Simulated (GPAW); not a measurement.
# Core-hole calculation of the P K edge in P (Cmce)

Aim: the near-edge shape at the P K edge of P (Cmce), and what the core hole does to it.

Program: GPAW 26.7.0. Level of theory: X-ray absorption from dipole matrix elements to empty bands, plane-wave PAW LDA. Results are calculated unless marked as measured.

## (1) Starting point

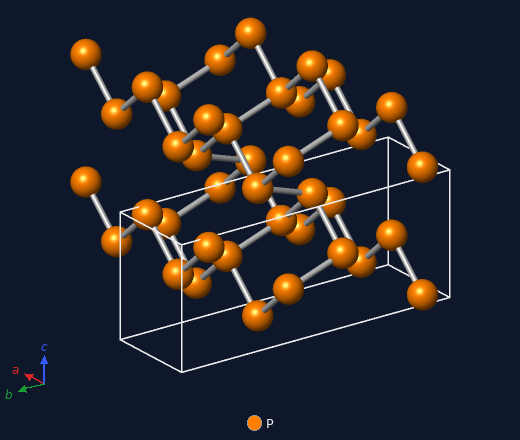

Start, viewed from a free direction; phosphorus orange. 2×1×2 cells are drawn. This picture shows the conventional cell, with its axes. Some periodic images of atoms are drawn too.

Coordinates:

```cif
data_structure
_symmetry_space_group_name_H-M 'Cmce'
_symmetry_Int_Tables_number 64
_cell_length_a 3.3164
_cell_length_b 10.4840
_cell_length_c 4.3793
_cell_angle_alpha 90.000
_cell_angle_beta 90.000
_cell_angle_gamma 90.000
_cell_volume 152.26
loop_
_atom_site_label
_atom_site_type_symbol
_atom_site_symmetry_multiplicity
_atom_site_Wyckoff_symbol
_atom_site_fract_x
_atom_site_fract_y
_atom_site_fract_z
_atom_site_occupancy
P1 P 8 f 0.00000 0.60162 0.41932 1
```

## (2) Ground state of the crystal

A plain self-consistent run shows whether there is a gap, which decides the set-up of the core-hole run.

scf.py

```python
import numpy as np
from ase import Atoms
from ase.parallel import parprint, paropen
from gpaw import GPAW, PW, FermiDirac, Mixer, MixerDif, setup_paths
from gpaw.test import gen
setup_paths.insert(0, '.')
gen('P', name='nch1s', xcname='LDA', corehole=(1, 0, 0), write_xml=True)
from gpaw.mpi import world
world.barrier()

atoms = Atoms('P4',
    cell=[[1.6582, -5.242, 0],
     [1.6582, 5.242, 0],
     [0, 0, 4.3793]],
    scaled_positions=[[0.39838, 0.60162, 0.41932],
     [0.10162, 0.89838, 0.91932],
     [0.60162, 0.39838, 0.58068],
     [0.89838, 0.10162, 0.08068]],
    pbc=True)
atoms.calc = calc = GPAW(legacy_gpaw=True, mode=PW(430), xc='LDA', setups={0: 'nch1s'},
    kpts={'size': (8, 8, 6), 'gamma': True}, occupations=FermiDirac(0.05),
    charge=0, mixer=Mixer(0.1, 5, 50), maxiter=150,
    convergence={'density': 0.0001}, txt='scf.txt')
energy = atoms.get_potential_energy() + calc.get_reference_energy()
ef = calc.get_fermi_level()
out = dict(energy=energy, fermi=ef, forces=atoms.get_forces().tolist())
parprint(f'all-electron energy {energy:.4f} eV, Fermi level {ef:.4f} eV')
ev = np.array([[calc.get_eigenvalues(k, s) for k in range(len(calc.get_ibz_k_points()))] for s in range(calc.get_number_of_spins())])
out['homo'], out['lumo'], out['counts'] = ev[ev < ef].max(), ev[ev > ef].min(), sorted(set((ev < ef).sum((0, 2)).tolist()))
out['filled'] = (ev[:, 0] < ef).sum(1).tolist()
import json
with paropen('out.json', 'w') as f:
    json.dump(out, f)
```

Run with:

```
$ OMP_NUM_THREADS=1 mpirun -n 4 gpaw python scf.py
```

Numbers of over 12 decimals in the logs are rounded to 6 here.

What it wrote:

```text
Input parameters:
  convergence: {density: 0.0001}
  kpts: {gamma: True,
         size: (8, 8, 6)}
  maxiter: 150
  mixer: {backend: pulay,
          beta: 0.1,
          method: separate,
          nmaxold: 5,
          weight: 50}
  mode: {ecut: 430.0,
         name: pw}
  occupations: {fixmagmom: False,
                name: fermi-dirac,
                width: 0.05}
  setups: {0: nch1s}

Initialize ...

[... PAW data sets ...]

Reference energy: -37090.423233  # eV

Spin-paired calculation

[... convergence settings ...]
Symmetries present (total): 2
  [... symmetry matrices ...]

384 k-points: 8 x 8 x 6 Monkhorst-Pack grid + [1/16,1/16,1/12]
114 k-points in the irreducible part of the Brillouin zone
       k-points in crystal coordinates                weights
   0:     0.00000000    0.00000000    0.00000000          1/384
   1:     0.00000000    0.00000000    0.16666667          2/384
   2:     0.00000000    0.00000000    0.33333333          2/384
   3:     0.00000000    0.00000000    0.50000000          1/384
   4:     0.12500000   -0.12500000   -0.33333333          2/384
   5:     0.12500000   -0.12500000   -0.16666667          2/384
   6:     0.12500000   -0.12500000    0.00000000          2/384
   7:     0.12500000   -0.12500000    0.16666667          2/384
   8:     0.12500000   -0.12500000    0.33333333          2/384
   9:     0.12500000   -0.12500000    0.50000000          2/384
          ...
 113:     0.50000000    0.50000000    0.50000000          1/384

Wave functions: Plane wave expansion
  Cutoff energy: 430.000 eV
  Number of coefficients (min, max): 1524, 1564
  Pulay-stress correction: 0.000000 eV/Ang^3 (de/decut=0.000000)
  Using FFTW library
  Wavefunction extrapolation:
    Improved wavefunction reuse through dual PAW basis

Occupation numbers: Fermi-Dirac:
  width: 0.0500  # eV

Eigensolver
   Davidson(niter=2)

Densities:
  Coarse grid: 27*27*21 grid
  Fine grid: 54*54*42 grid
  Total Charge: 0.000000

Density mixing:
  Method: separate
  Backend: pulay
  Linear mixing parameter: 0.1
  old densities: 5
  Width of damping distribution: 1.1
  Damping of long wavelength oscillations: 50

[... Hamiltonian set-up ...]
Number of atoms: 4
Number of atomic orbitals: 16
Number of bands in calculation: 16
Number of valence electrons: 20
Bands to converge: occupied

... initialized

Initializing position-dependent things.

Density initialized from atomic densities
Creating initial wave functions:
  16 bands from LCAO basis set

             P

           P
         P

       P

Atomic positions and initial magnetic moments

Positions:
   0 P      1.658200    1.065384    1.836328    ( 0.0000,  0.0000,  0.0000)
   1 P      1.658200    4.176616    4.025978    ( 0.0000,  0.0000,  0.0000)
   2 P      1.658200   -1.065384    2.542972    ( 0.0000,  0.0000,  0.0000)
   3 P      1.658200   -4.176616    0.353322    ( 0.0000,  0.0000,  0.0000)

Unit cell:
           periodic     x           y           z      points  spacing
  1. axis:    yes    1.658200   -5.242000    0.000000    27     0.1171
  2. axis:    yes    1.658200    5.242000    0.000000    27     0.1171
  3. axis:    yes    0.000000    0.000000    4.379300    21     0.2085

  Lengths:   5.498017   5.498017   4.379300
  Angles:   90.000000  90.000000 144.892586

Effective grid spacing dv^(1/3) = 0.1707

iter:   1   -24.036166
iter:   2   -24.076204   -1.40  -1.00
iter:   3   -23.961219   -2.44  -1.05
iter:   4   -23.945732   -2.63  -1.37
iter:   5   -23.939549   -3.28  -1.91
iter:   6   -23.939044c  -4.65  -2.58
iter:   7   -23.938964c  -4.74  -2.75
iter:   8   -23.938985c  -5.09  -3.25
iter:   9   -23.938940c  -5.51  -3.11
iter:  10   -23.938940c  -6.97  -3.84
iter:  11   -23.938939c  -7.51c -3.88
iter:  12   -23.938939c  -7.03  -4.04c
iter:  13   -23.938938c  -7.40c -4.03c

Converged after 13 iterations.

Dipole moment: (0.000000, -0.000000, 0.000000) |e|*Ang

Energy contributions relative to reference atoms: (reference = -37090.423233)

Kinetic:        +23.192555
Potential:      -22.013747
External:        +0.000000
XC:             -25.031736
Entropy (-ST):   -0.001971
Local:           -0.085024
SIC:             +0.000000
--------------------------
Free energy:    -23.939923
Extrapolated:   -23.938938

Showing only first 2 kpts
 Kpt  Band  Eigenvalues  Occupancy
  0     8      3.88753    2.00000
  0     9      5.07626    2.00000
  0    10      7.13167    0.00000
  0    11      7.47929    0.00000

  1     8      4.17790    2.00000
  1     9      4.63117    2.00000
  1    10      7.48870    0.00000
  1    11      8.03244    0.00000

Fermi level: 6.48167

Gap: 0.041 eV
Transition (v -> c):
  (s=0, k=50, n=9, [0.38, -0.38, 0.00]) -> (s=0, k=94, n=10, [0.50, 0.12, 0.00])
Direct/indirect transitions are different
Direct gap: 0.267 eV
Transition at: (s=0, k=106, n=9, [0.50, 0.38, 0.00])

Forces in eV/Ang:
  0 P     0.00000    0.04889    0.01197
  1 P     0.00000   -0.04889    0.01196
  2 P     0.00000   -0.04889   -0.01197
  3 P     0.00000    0.04889   -0.01196
Scalar-relativistic atomic LDA calculation for P (Phosphorus, Z=15)
Core hole in 1s state (1s occupation: 2.0)
450 radial gridpoints.
|------------------------------------------------|
|------------------------------------------------|
[... the atom generator's iteration count ...]

Energy contributions:
-------------------------
Kinetic:     +341.479749
XC:           -21.839194
Potential:   -660.402537
-------------------------
Total:       -340.761981

state      eigenvalue         ekin         rmax
-----------------------------------------------
1s^2.0 :   -76.281580   106.327718        0.068
2s^2.0 :    -6.362337    15.621703        0.420
2p^6.0 :    -4.575935    14.804944        0.354
3s^2.0 :    -0.515028     2.181743        1.565
3p^3.0 :    -0.205646     1.462587        1.827
-----------------------------------------------
(units: Bohr and Hartree)

Generating PAW setup
Kinetic energy of the core from tauc = 333.550059
Cutoffs:
rc(s)=1.800
rc(p)=1.800
rc(d)=1.800
rc(vbar)=1.620
rc(comp)=1.800
rc(nct)=1.800

Kinetic energy of the core states: 332.728503
Charge: 0.0
Core electrons: 10.0
Valence electrons: 5.0
Pseudo-core charge: 0.181656
Shape function alpha=3.086
Pseudo-electron charge 5.454854
state    eigenvalue         norm
--------------------------------
3s(2) :    -0.515028     1.126397
*s    :     0.484972
3p(3) :    -0.205646     1.006802
*p    :     0.794354
*d    :     0.000000
--------------------------------

Diagonalizing with gridspacing h=0.050

state   all-electron     PAW
-------------------------------
3s:      -0.515028    -0.515337
3p:      -0.205646    -0.205904
*d:                    0.038554
*f:                    0.072541
-------------------------------
all-electron energy -37114.3622 eV, Fermi level 6.4817 eV
```

Wall time 21 s (4 MPI ranks of Arm Neoverse V1, shared host); peak memory 0.19 GiB.

The mesh shows a gap of only 0.04 eV, so the system is treated as a metal and the core electron is put at the Fermi level (neutral cell).

## (3) Spectrum without a core hole, P atom 1

Without a hole the spectrum is the empty density of states of the right symmetry on the absorber, weighted by matrix elements. It needs only the small cell and serves as the baseline. The data set with a hole of occupation 0 only carries the core orbital.

The absorber has 2 P at 2.22 Å and 1 P at 2.24 Å (distorted pyramidal, site symmetry m).

xas.py

```python
import numpy as np
from ase import Atoms
from ase.parallel import parprint, paropen
from gpaw import GPAW, PW, FermiDirac, Mixer, MixerDif, setup_paths
from gpaw.test import gen
setup_paths.insert(0, '.')
gen('P', name='nch1s', xcname='LDA', corehole=(1, 0, 0), write_xml=True)
from gpaw.mpi import world
world.barrier()

atoms = Atoms('P4',
    cell=[[1.6582, -5.242, 0],
     [1.6582, 5.242, 0],
     [0, 0, 4.3793]],
    scaled_positions=[[0.39838, 0.60162, 0.41932],
     [0.10162, 0.89838, 0.91932],
     [0.60162, 0.39838, 0.58068],
     [0.89838, 0.10162, 0.08068]],
    pbc=True)
atoms.calc = calc = GPAW(legacy_gpaw=True, mode=PW(430), xc='LDA', setups={0: 'nch1s'},
    kpts={'size': (11, 11, 8), 'gamma': True}, occupations=FermiDirac(0.1),
    charge=0, mixer=Mixer(0.1, 5, 50), maxiter=150,
    convergence={'density': 0.0001}, txt='scf.txt')
energy = atoms.get_potential_energy() + calc.get_reference_energy()
ef = calc.get_fermi_level()
out = dict(energy=energy, fermi=ef, forces=atoms.get_forces().tolist())
parprint(f'all-electron energy {energy:.4f} eV, Fermi level {ef:.4f} eV')
ev = np.array([[calc.get_eigenvalues(k, s) for k in range(len(calc.get_ibz_k_points()))] for s in range(calc.get_number_of_spins())])
out['homo'], out['lumo'], out['counts'] = ev[ev < ef].max(), ev[ev > ef].min(), sorted(set((ev < ef).sum((0, 2)).tolist()))
out['filled'] = (ev[:, 0] < ef).sum(1).tolist()

from ase.units import Ha
from gpaw.xas import dipole_matrix_elements
nb = int(calc.get_number_of_electrons() / 2) + 49
top, nb = nb, nb + 8 + nb // 12
nscf = calc.fixed_density(kpts={'size': (6, 6, 5), 'gamma': True}, nbands=nb,
    convergence={'bands': top, 'eigenstates': 1e-5}, maxiter=60, txt='nscf.txt')
cell = atoms.cell.array
ops = [cell.T @ U.T @ np.linalg.inv(cell.T) for U in nscf.wfs.kd.symmetry.op_scc]
E = np.arange(-25, 34, 0.1)
fwhm = np.interp(E, [4, 25], [0.9, 3.5])
Y, X, zero, highest = 0, 0, 1e9, 1e9
for spin in range(nscf.get_number_of_spins()):
    wfs = nscf.wfs
    A = dipole_matrix_elements(wfs.setups[0])
    eps = np.zeros((wfs.kd.nibzkpts, nb))
    d = np.zeros((3, A.shape[1], wfs.kd.nibzkpts, nb), complex)
    for kpt in wfs.kpt_u:
        if kpt.s == spin and 0 in kpt.P_ani:
            eps[kpt.k] = kpt.eps_n * Ha
            d[:, :, kpt.k] = (kpt.weight * wfs.nspins / 2) ** 0.5 * np.inner(A, kpt.P_ani[0])
    world.sum(eps)
    world.sum(d)
    T = np.einsum('amkn,bmkn->abkn', d, d.conj()).real
    T = sum(np.einsum('ai,ijkn,bj->abkn', R, T, R) for R in ops) / len(ops)
    empty = eps > ef
    zero, highest = min(zero, eps[empty].min()), min(highest, eps[:, top - 1].min())
    lines = [(eps, T, empty)] if spin == 0 else lines + [(eps, T, empty)]
for eps, T, empty in lines:
    f = np.einsum('aakn->akn', T).reshape(3, -1)
    x = eps.ravel() - zero
    w = np.interp(x, E, fwhm) / 2.35482
    g = np.exp(-0.5 * ((E[:, None] - x) / w) ** 2) / (w * (2 * np.pi) ** 0.5)
    Y = Y + (f * empty.ravel()) @ g.T
    X = X + (f * ~empty.ravel()) @ g.T
out.update(E=E.round(2).tolist(), xas=Y.tolist(), xes=X.tolist(), zero=zero, valid=highest - zero, nk=len(eps), nb=nb)
for i in range(0, len(E), 10):
    parprint(f'{E[i]:7.2f}', *(f'{v:10.3e}' for v in Y[:, i]))
import json
with paropen('out.json', 'w') as f:
    json.dump(out, f)
```

Run with:

```
$ OMP_NUM_THREADS=1 mpirun -n 4 gpaw python xas.py
```

What it wrote:

```text
Input parameters:
  convergence: {density: 0.0001}
  kpts: {gamma: True,
         size: (11, 11, 8)}
  maxiter: 150
  mixer: {backend: pulay,
          beta: 0.1,
          method: separate,
          nmaxold: 5,
          weight: 50}
  mode: {ecut: 430.0,
         name: pw}
  occupations: {fixmagmom: False,
                name: fermi-dirac,
                width: 0.1}
  setups: {0: nch1s}

Initialize ...

[...]
*p    :     0.794354
*d    :     0.000000
--------------------------------

Diagonalizing with gridspacing h=0.050

state   all-electron     PAW
-------------------------------
3s:      -0.515028    -0.515337
3p:      -0.205646    -0.205904
*d:                    0.038554
*f:                    0.072541
-------------------------------
all-electron energy -37114.3651 eV, Fermi level 6.4243 eV
[...]
32.00  2.626e-06  2.895e-06  2.696e-06
  33.00  2.581e-06  3.004e-06  2.767e-06
[key lines of the parts left out:]
Converged after 12 iterations.
Dipole moment: (0.000000, -0.000000, 0.000000) |e|*Ang
Free energy:    -23.945171
Fermi level: 6.42427
```

Wall time 72 s (4 MPI ranks); peak memory 0.29 GiB; 4.8 min of CPU time.

The P K spectrum, P atom 1, no core hole (energy from the lowest empty level; intensity scaled to a mean of 1 over the first 20 eV; polarised curves are means over the symmetry-equivalent atoms):

```tsv
E (eV)	isotropic	ε ∥ x	ε ∥ y	ε ∥ z
-2.0	0.00	0.00	0.00	0.00
-0.5	0.02	0.02	0.02	0.02
1.0	1.01	0.97	0.96	1.10
2.5	1.92	2.44	1.67	1.65
4.0	1.50	1.60	1.49	1.40
5.5	0.78	0.73	0.82	0.78
7.0	1.06	1.04	0.97	1.17
8.5	0.76	0.75	0.81	0.72
10.0	0.68	0.69	0.71	0.65
11.5	0.88	0.75	1.01	0.87
13.0	0.89	0.90	0.94	0.83
14.5	0.90	1.01	0.83	0.87
16.0	0.86	0.87	0.76	0.95
17.5	0.90	0.84	0.84	1.02
19.0	0.93	0.97	0.94	0.88
20.5	0.87	0.97	0.89	0.74
22.0	0.79	0.81	0.79	0.78
23.5	0.74	0.72	0.71	0.78
25.0	0.68	0.68	0.63	0.73
26.5	0.68	0.70	0.60	0.74
28.0	0.64	0.67	0.56	0.68
29.5	0.57	0.60	0.53	0.58
```

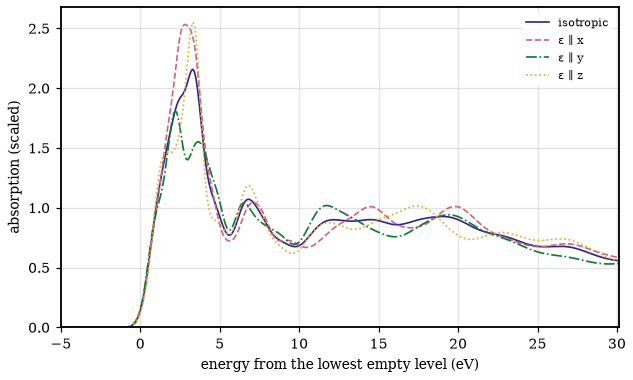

The P K edge, P atom 1, no core hole: main maxima at 3.3, 6.8 and 19.0 eV.

Main maxima below 24 eV (height): 3.3 eV (2.16), 6.8 eV (1.07) and 19.0 eV (0.93). A K edge sees empty p states on the absorber.

The same matrix elements for filled bands give the P K emission of P atom 1 (ground-state approximation; energy from the lowest empty level, largest value 1):

```tsv
E (eV)	emission
-24.0	0.00
-22.5	0.00
-21.0	0.00
-19.5	0.00
-18.0	0.00
-16.5	0.00
-15.0	0.03
-13.5	0.06
-12.0	0.04
-10.5	0.12
-9.0	0.10
-7.5	0.12
-6.0	0.70
-4.5	0.65
-3.0	0.83
-1.5	0.88
0.0	0.05
1.5	0.00
3.0	0.00
```

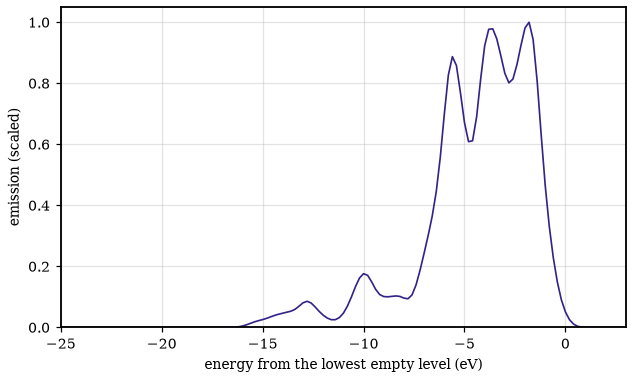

X-ray emission from the filled bands.

Emission maxima: -12.8 eV (0.09), -10.0 eV (0.18), -5.6 eV (0.89), -3.6 eV (0.98) and -1.8 eV (1.00).

## (4) Supercell without a hole, the energy reference

The photon energy needs a difference of total energies, so the cell and mesh of the coming hole run are first run without a hole.

scf.py: that of step 2 with these lines changed.

```diff
@@ -10,13 +10,25 @@
 
-atoms = Atoms('P4',
-    cell=[[1.6582, -5.242, 0],
-     [1.6582, 5.242, 0],
-     [0, 0, 4.3793]],
-    scaled_positions=[[0.39838, 0.60162, 0.41932],
-     [0.10162, 0.89838, 0.91932],
-     [0.60162, 0.39838, 0.58068],
-     [0.89838, 0.10162, 0.08068]],
+atoms = Atoms('P16',
+    cell=[[-1.6582, 5.242, -4.3793],
+     [1.6582, -5.242, -4.3793],
+     [-4.9746, -5.242, 0]],
+    scaled_positions=[[0.741555, 0.839125, 0.69919],
+     [0.241555, 0.339125, 0.69919],
+     [0.991555, 0.589125, 0.19919],
+     [0.491555, 0.089125, 0.19919],
+     [0.714125, 0.366555, 0.55081],
+     [0.214125, 0.866555, 0.55081],
+     [0.964125, 0.116555, 0.05081],
+     [0.464125, 0.616555, 0.05081],
+     [0.508445, 0.910875, 0.80081],
+     [0.008445, 0.410875, 0.80081],
+     [0.758445, 0.660875, 0.30081],
+     [0.258445, 0.160875, 0.30081],
+     [0.535875, 0.383445, 0.94919],
+     [0.035875, 0.883445, 0.94919],
+     [0.785875, 0.133445, 0.44919],
+     [0.285875, 0.633445, 0.44919]],
     pbc=True)
 atoms.calc = calc = GPAW(legacy_gpaw=True, mode=PW(430), xc='LDA', setups={0: 'nch1s'},
-    kpts={'size': (8, 8, 6), 'gamma': True}, occupations=FermiDirac(0.05),
+    kpts={'size': (3, 3, 3), 'gamma': True}, occupations=FermiDirac(0.1),
     charge=0, mixer=Mixer(0.1, 5, 50), maxiter=150,
```

Run with:

```
$ OMP_NUM_THREADS=1 mpirun -n 4 gpaw python scf.py
```

What it wrote:

```text
Input parameters:
  convergence: {density: 0.0001}
  kpts: {gamma: True,
         size: (3, 3, 3)}
  maxiter: 150
  mixer: {backend: pulay,
          beta: 0.1,
          method: separate,
          nmaxold: 5,
          weight: 50}
  mode: {ecut: 430.0,
         name: pw}
  occupations: {fixmagmom: False,
                name: fermi-dirac,
                width: 0.1}
  setups: {0: nch1s}

Initialize ...

[...]
3s(2) :    -0.515028     1.126397
*s    :     0.484972
3p(3) :    -0.205646     1.006802
*p    :     0.794354
*d    :     0.000000
--------------------------------

Diagonalizing with gridspacing h=0.050

state   all-electron     PAW
-------------------------------
3s:      -0.515028    -0.515337
3p:      -0.205646    -0.205904
*d:                    0.038554
*f:                    0.072541
-------------------------------
all-electron energy -148457.4382 eV, Fermi level 6.4147 eV
[key lines of the parts left out:]
Converged after 14 iterations.
Dipole moment: (0.000000, 0.000000, 0.000000) |e|*Ang
Free energy:    -95.760081
Fermi level: 6.41468
```

The job ended after 37 s (4 MPI ranks; peak memory 0.29 GiB; 2.5 min of CPU time).

Reference energy: -148457.438 eV with the cores included.

(Part 1 of 2 ends here.)

[Banner, clock and machine lines of the logs are left out without a mark of their own.]

[Logs are printed without paths, hosts, clocks, repeated set-up lines and the standing remarks that a program may print on its own settings, such as how far it seeks lower states.]

[Hosts, paths, dates, database ids (printed as entryN), source tags and the programs' standing remarks are cut or masked in the printed files.]

[Lists of maxima count a maximum above −3 eV only where it reaches 4 % of the highest in the window and stands out from its surroundings by 2 % of it (1.5 % where it reaches 55 %); shoulders and weaker maxima are passed over, and of the rest the first, up to two pre-edge ones and the few strongest are named.]
